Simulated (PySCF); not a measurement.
# Run report: P$_{3}$H$_{5}$, geometry relaxation

System: P$_{3}$H$_{5}$ (triphosphine).
Method: B3LYP/pcSseg-1 tight geometry optimisation and Hessian, gas phase (PySCF 2.14.0).

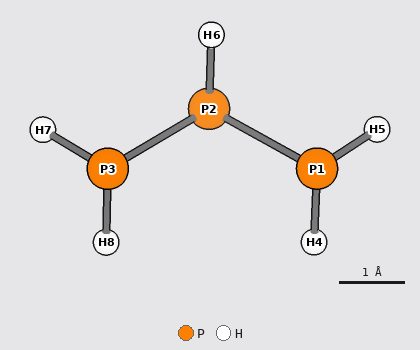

The starting structure (ball-and-stick view, seen at a tilt; atoms are numbered from 1 in the order of the input). Bond lengths as drawn: H–P 1.39 to 1.40 Å and P–P 2.17 Å.

Input file:
```
{"job": {"xc": "B3LYP", "basis": "pcSseg-1", "grid": 2, "temperatures": [400, 700], "kind": "geom"}, "charge": 0, "multiplicity": 1}
P      1.657371    -0.426258    -0.348998
P     -0.057936     0.184956     0.828524
P     -1.587139    -0.394441    -0.595486
H      1.712451     0.783395    -1.042984
H      2.563501     0.022791     0.608432
H     -0.123297    -1.023867     1.528742
H     -2.617877     0.077278     0.213611
H     -1.510845     0.813795    -1.290101
```

The first line tells a small driver script what to run in PySCF; the rest is the geometry in Å.

Command:
```bash
OMP_NUM_THREADS=1 python <driver script> task.json out
```

Log:
```
step   0  E = -27947.9118113 eV  max force = 1.19407
step   1  E = -27948.1127186 eV  max force = 0.28988
step   2  E = -27948.1184940 eV  max force = 0.02576
step   3  E = -27948.1189408 eV  max force = 0.01488
step   4  E = -27948.1190481 eV  max force = 0.01878
step   5  E = -27948.1190772 eV  max force = 0.00584
step   6  E = -27948.1190806 eV  max force = 0.00516
step   7  E = -27948.1190823 eV  max force = 0.00126
step   8  E = -27948.1190823 eV  max force = 0.00126
step   9  E = -27948.1190825 eV  max force = 0.00012
harmonic wavenumbers (cm-1): 62.2 93.4 158.6 405.5 427.7 629.1 642.1 706.0 811.1 882.3 911.3 1100.6 1111.8 2357.6 2367.5 2371.0 2380.7 2384.3
```

Trajectory as extended XYZ (Å, eV, eV/Å), 10 frames, from step=0 to step=9:
```
8
Properties=species:S:1:pos:R:3:forces:R:3 step=0 energy=-27947.91181
P     1.6574   -0.4263   -0.3490    0.5452  -1.0526  -0.7737
P    -0.0579    0.1850    0.8285   -0.0777   1.1030   1.1941
P    -1.5871   -0.3944   -0.5955   -0.4468  -1.0408  -0.8482
H     1.7125    0.7834   -1.0430    0.0702   0.5960  -0.4496
H     2.5635    0.0228    0.6084    0.6103   0.1758   0.5160
H    -0.1233   -1.0239    1.5287   -0.0357  -0.5647   0.3997
H    -2.6179    0.0773    0.2136   -0.6777   0.1892   0.4159
H    -1.5108    0.8138   -1.2901    0.0123   0.5940  -0.4541
8
Properties=species:S:1:pos:R:3:forces:R:3 step=1 energy=-27948.11272
P     1.7330   -0.4318   -0.3617    0.2496   0.1157  -0.0768
P    -0.0590    0.2239    0.8476   -0.0219  -0.0051   0.2899
P    -1.6602   -0.3984   -0.6193   -0.2331   0.1198  -0.1138
H     1.8523    0.8140   -1.0668   -0.0290  -0.1265   0.0770
H     2.6798   -0.0272    0.6419   -0.1353  -0.0534  -0.1051
H    -0.1258   -1.0196    1.5658    0.0064   0.1323  -0.0679
H    -2.7395    0.0296    0.2287    0.1489  -0.0566  -0.0837
H    -1.6445    0.8472   -1.3346    0.0144  -0.1263   0.0804
8
Properties=species:S:1:pos:R:3:forces:R:3 step=2 energy=-27948.11849
P     1.7306   -0.4311   -0.3634    0.0144  -0.0114  -0.0072
P    -0.0612    0.2131    0.8749   -0.0022   0.0155   0.0258
P    -1.6577   -0.3978   -0.6207   -0.0129  -0.0115  -0.0092
H     1.8123    0.8088   -1.0681    0.0033   0.0070  -0.0034
H     2.6761   -0.0109    0.6223    0.0009  -0.0045   0.0005
H    -0.1267   -1.0315    1.5766    0.0005   0.0023  -0.0026
H    -2.7324    0.0458    0.2099   -0.0013  -0.0044   0.0003
H    -1.6048    0.8412   -1.3297   -0.0027   0.0069  -0.0041
8
Properties=species:S:1:pos:R:3:forces:R:3 step=3 energy=-27948.11894
P     1.7326   -0.4304   -0.3706    0.0080   0.0149   0.0106
P    -0.0601    0.2315    0.8616    0.0013   0.0061  -0.0137
P    -1.6596   -0.3983   -0.6266   -0.0064   0.0109   0.0074
H     1.8456    0.8173   -1.0587    0.0017  -0.0078   0.0048
H     2.6765   -0.0417    0.6305   -0.0103  -0.0053  -0.0110
H    -0.1255   -1.0058    1.5747   -0.0006  -0.0087   0.0052
H    -2.7353    0.0178    0.2180    0.0084  -0.0045  -0.0067
H    -1.6379    0.8472   -1.3272   -0.0022  -0.0055   0.0034
8
Properties=species:S:1:pos:R:3:forces:R:3 step=4 energy=-27948.11905
P     1.7361   -0.4304   -0.3734   -0.0001   0.0152   0.0030
P    -0.0590    0.2424    0.8499    0.0009  -0.0059  -0.0081
P    -1.6618   -0.3977   -0.6311   -0.0034   0.0188   0.0045
H     1.8691    0.8197   -1.0536   -0.0010  -0.0107   0.0066
H     2.6754   -0.0580    0.6377   -0.0070  -0.0024  -0.0059
H    -0.1256   -0.9904    1.5717   -0.0001   0.0021  -0.0002
H    -2.7356   -0.0004    0.2253    0.0113  -0.0040  -0.0076
H    -1.6624    0.8524   -1.3247   -0.0004  -0.0131   0.0076
8
Properties=species:S:1:pos:R:3:forces:R:3 step=5 energy=-27948.11908
P     1.7359   -0.4298   -0.3749   -0.0002   0.0058   0.0018
P    -0.0588    0.2448    0.8472    0.0000  -0.0042  -0.0024
P    -1.6621   -0.3977   -0.6314    0.0032   0.0024   0.0004
H     1.8737    0.8214   -1.0514   -0.0004  -0.0039   0.0024
H     2.6742   -0.0628    0.6387   -0.0032  -0.0010  -0.0026
H    -0.1251   -0.9868    1.5713    0.0001   0.0027  -0.0013
H    -2.7347   -0.0035    0.2265    0.0004  -0.0003   0.0004
H    -1.6667    0.8519   -1.3243    0.0001  -0.0015   0.0012
8
Properties=species:S:1:pos:R:3:forces:R:3 step=6 energy=-27948.11908
P     1.7363   -0.4305   -0.3745   -0.0033  -0.0052  -0.0018
P    -0.0585    0.2468    0.8452    0.0002   0.0001   0.0003
P    -1.6609   -0.3967   -0.6333   -0.0039   0.0035   0.0017
H     1.8765    0.8197   -1.0515    0.0003   0.0038  -0.0018
H     2.6737   -0.0643    0.6396    0.0035   0.0014   0.0038
H    -0.1261   -0.9835    1.5710    0.0000  -0.0002  -0.0002
H    -2.7339   -0.0089    0.2275    0.0034  -0.0013  -0.0030
H    -1.6708    0.8551   -1.3223   -0.0003  -0.0021   0.0009
8
Properties=species:S:1:pos:R:3:forces:R:3 step=7 energy=-27948.11908
P     1.7360   -0.4300   -0.3753    0.0013   0.0007   0.0004
P    -0.0586    0.2470    0.8450   -0.0001   0.0006   0.0002
P    -1.6615   -0.3973   -0.6327   -0.0001  -0.0006  -0.0003
H     1.8772    0.8213   -1.0506    0.0000  -0.0005   0.0004
H     2.6735   -0.0658    0.6398   -0.0006  -0.0001  -0.0008
H    -0.1255   -0.9832    1.5709    0.0000  -0.0006   0.0001
H    -2.7340   -0.0080    0.2277   -0.0004   0.0000   0.0001
H    -1.6709    0.8536   -1.3231    0.0000   0.0004  -0.0002
8
Properties=species:S:1:pos:R:3:forces:R:3 step=8 energy=-27948.11908
P     1.7360   -0.4300   -0.3753    0.0013   0.0007   0.0004
P    -0.0586    0.2470    0.8450   -0.0001   0.0006   0.0002
P    -1.6615   -0.3973   -0.6327   -0.0001  -0.0006  -0.0003
H     1.8772    0.8213   -1.0506    0.0000  -0.0005   0.0004
H     2.6735   -0.0658    0.6398   -0.0006  -0.0001  -0.0008
H    -0.1255   -0.9832    1.5709    0.0000  -0.0006   0.0001
H    -2.7340   -0.0080    0.2277   -0.0004   0.0000   0.0001
H    -1.6709    0.8536   -1.3231    0.0000   0.0004  -0.0002
8
Properties=species:S:1:pos:R:3:forces:R:3 step=9 energy=-27948.11908
P     1.7362   -0.4304   -0.3747    0.0000   0.0001   0.0000
P    -0.0585    0.2468    0.8452    0.0000  -0.0001   0.0000
P    -1.6613   -0.3969   -0.6330    0.0000   0.0000  -0.0001
H     1.8766    0.8203   -1.0512    0.0000   0.0001   0.0001
H     2.6738   -0.0646    0.6397    0.0000   0.0001   0.0001
H    -0.1259   -0.9837    1.5709    0.0000  -0.0001  -0.0001
H    -2.7339   -0.0082    0.2275    0.0000  -0.0001  -0.0001
H    -1.6707    0.8544   -1.3227    0.0000   0.0000   0.0000
```

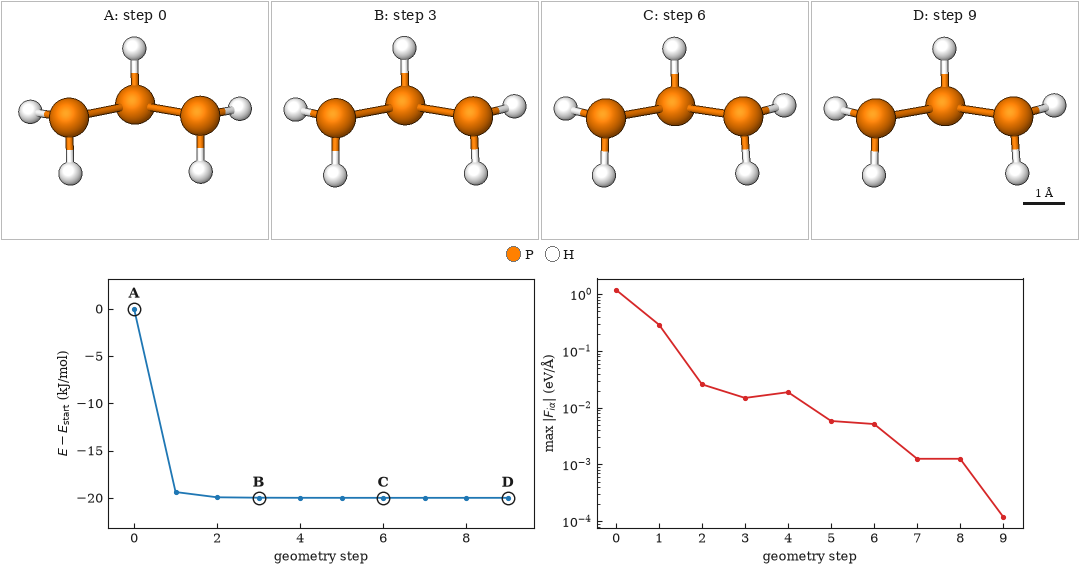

Frames of the relaxation (ball-and-stick view, seen at a tilt) above the curves, on which the letters mark them (steps are counted from 0).

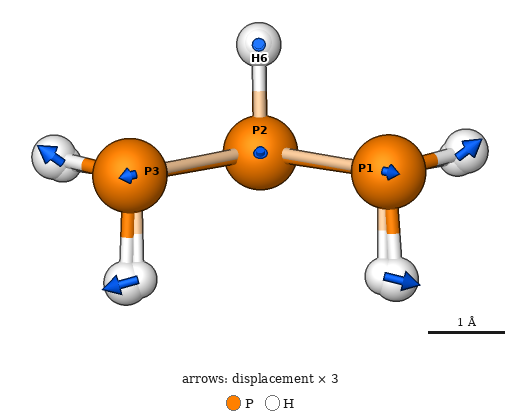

Start (faint) and end (solid) with the displacements as blue arrows, magnified 3 times (ball-and-stick view, seen at a tilt). The two geometries are laid on each other by the best rigid fit. The largest moves after the best rigid fit, 0.17 Å, are those of H4 and H8. Largest moves by element: H 0.17 Å, P 0.08 Å. Among the contacts that change: P1–P2 2.169 → 2.273 Å, P1–H5 1.393 → 1.429 Å, P1–H4 1.396 → 1.429 Å. Over 9 geometry steps the energy falls by 20.0 kJ/mol. Largest force component: 1.2 eV/Å at the start, 0.00012 eV/Å at the end. (Atoms are counted from 1 in the order of the input.)

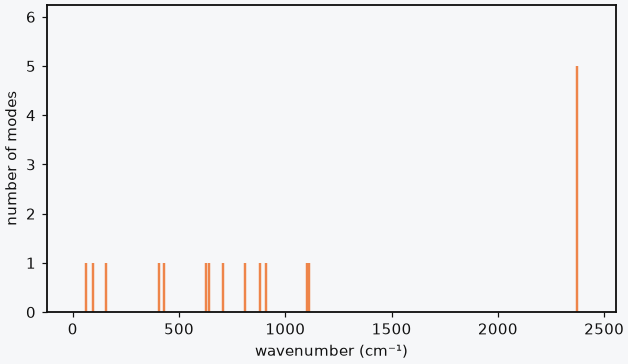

Harmonic vibrational wavenumbers from the force constants; neighbouring modes closer than 11 cm⁻¹ are counted in one stick. 18 modes from 62 to 2384 cm⁻¹, none imaginary.

Summary:

| quantity | value |
| --- | --- |
| outcome | converged |
| wavenumbers, lowest and highest | 62 and 2384 cm⁻¹ |
| hardware | 1 CPU thread, shared host |
| wall time | 3.4 min |
| peak memory | 0.52 GiB |

Hardware used: one thread of Intel Xeon Platinum 8488C. The machine was shared with other jobs.
